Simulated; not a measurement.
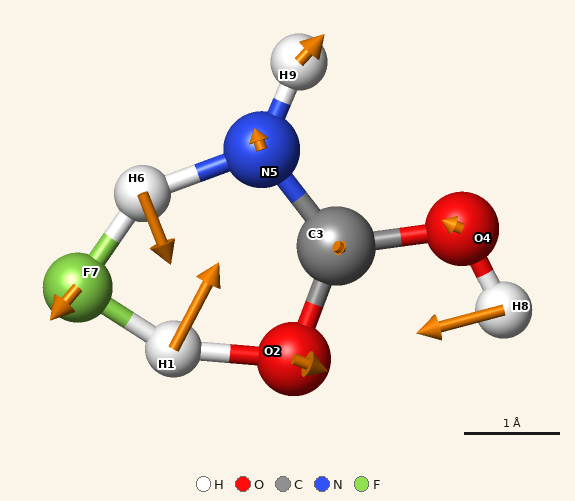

A constrained relaxation of CH4FNO2. The starting structure is drawn; orange arrows show the displacements, magnified 30 times. The two geometries are superimposed by the best rigid fit.

The picture is a ball-and-stick view, seen face on.

The reaction that was planned forms N5–H6, H1–F7 and breaks H1–O2, H6–F7 (atoms numbered from 1 in input order).

Computed with RKS PBE0-D4/def2-SVP.

Input
```yaml
crystal:
  periodic: [false, false, false]
  atoms:
    - {symbol: H, position_ang: [0.309000, 1.087100, -1.143600]}
    - {symbol: O, position_ang: [-0.627100, 0.230300, -1.038100]}
    - {symbol: C, position_ang: [-0.405900, -0.380400, 0.058100]}
    - {symbol: O, position_ang: [-1.249900, -1.353900, 0.415800]}
    - {symbol: N, position_ang: [0.597600, -0.082100, 0.815500]}
    - {symbol: H, position_ang: [1.269700, 0.909700, 0.221800]}
    - {symbol: F, position_ang: [1.306300, 1.629700, -0.743100]}
    - {symbol: H, position_ang: [-1.938000, -1.451300, -0.257600]}
    - {symbol: H, position_ang: [0.738400, -0.589100, 1.671200]}
basis:
  gaussian: {orbitals: def2-SVP}
hamiltonian: {xc: pbe0, dispersion: d4}
relax: {f_tol: 0.08, max_steps: 120, escape_saddle: false, constraints: [{distance: [4, 5]}, {distance: [0, 6]}, {distance: [0, 1]}, {distance: [5, 6]}]}
```

> What happened in the run?

The optimiser took 3 steps. The largest move after the best rigid fit is that of H1, 0.035 Å. By element the largest moves are H 0.035 Å, F 0.015 Å, O 0.014 Å, N 0.008 Å, C 0.005 Å. Among the contacts that change: C3–N5 1.292 → 1.303 Å, C3–O4 1.337 → 1.327 Å, N5–H9 1.005 → 1.011 Å. Among the angles between lasting bonds that change: H6–N5–H9 133.0° → 135.1°, H1–O2–C3 105.4° → 103.4°.

Cost: the PBE0-D4/def2-SVP run behind this (9 atoms in its input) took 3.5 s of wall time on 4 threads (processor not recorded). The program was a development build.
